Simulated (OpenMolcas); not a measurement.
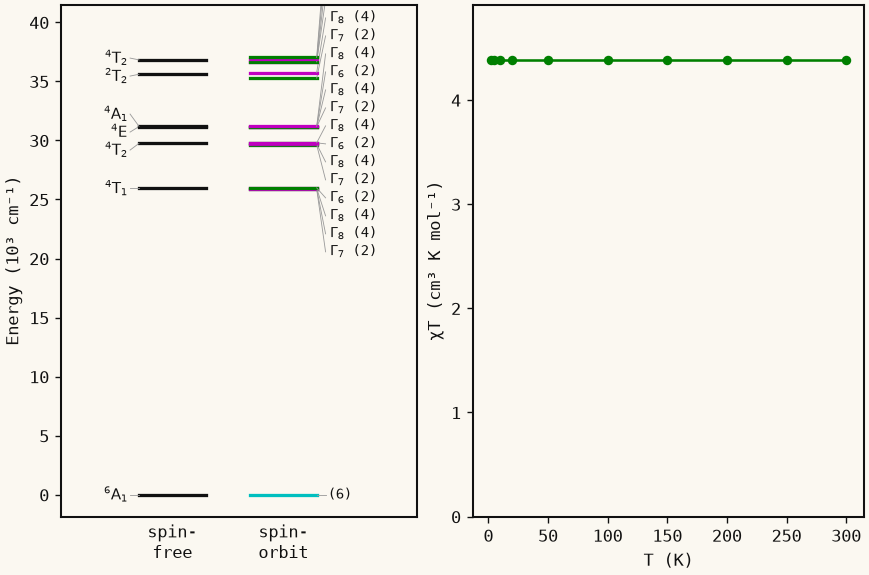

Levels of a 3d ion of charge +2 as a dopant in LiF, a cluster with its 6 nearest F⁻ at 2.188 Å (octahedron) embedded in model potentials and point charges; the geometry was set, not optimised. Labels give the representation in O, Td, D4 or D3 as the site allows (double group for half-integer spin) where it could be assigned and, in brackets, the degeneracy; spin-free states, where drawn, share the zero of the spin-orbit levels. The calculation used state-averaged CASSCF, the open shell active, basis ANO-RCC-VDZP on all atoms, DKH2 scalar Hamiltonian, spin-orbit coupling by RASSI with atomic mean-field integrals (OpenMolcas). Powder susceptibility by Van Vleck's formula.

Which ion is the dopant?

Mn²⁺ (3d⁵). The ground level is 6-fold degenerate, 100 % from states of spin multiplicity 6. The next level lies at 25,900 cm⁻¹ (Γ₇). The lowest spin-free state is ⁶A₁, from the free-ion S term. A ligand-field fit to the spin-free states gives |10Dq| = 7,760 cm⁻¹, B = 1,080 and C = 4,040 cm⁻¹ (rms misfit 90 cm⁻¹). χT is 4.39 cm³ K mol⁻¹ at 2 K and 4.39 at 300 K, an effective moment of 5.92 μB. The active orbitals hold 95 to 99 % metal character (Löwdin), and the Mulliken charge of the metal is +1.31.

Known limits: small active space favours high spin, ground spin may be wrong; the geometry is set by hand, with no relaxation and no charge compensation.

Time and hardware: the OpenMolcas run behind this (19 atoms in its input) took 38 s of wall time on one thread of Arm Neoverse V1. The command was `OMP_NUM_THREADS=1 MOLCAS_MEM=2457 MOLCAS_PROJECT=a pymolcas a.inp > a.log`. The host was shared with other jobs, which can slow a run.
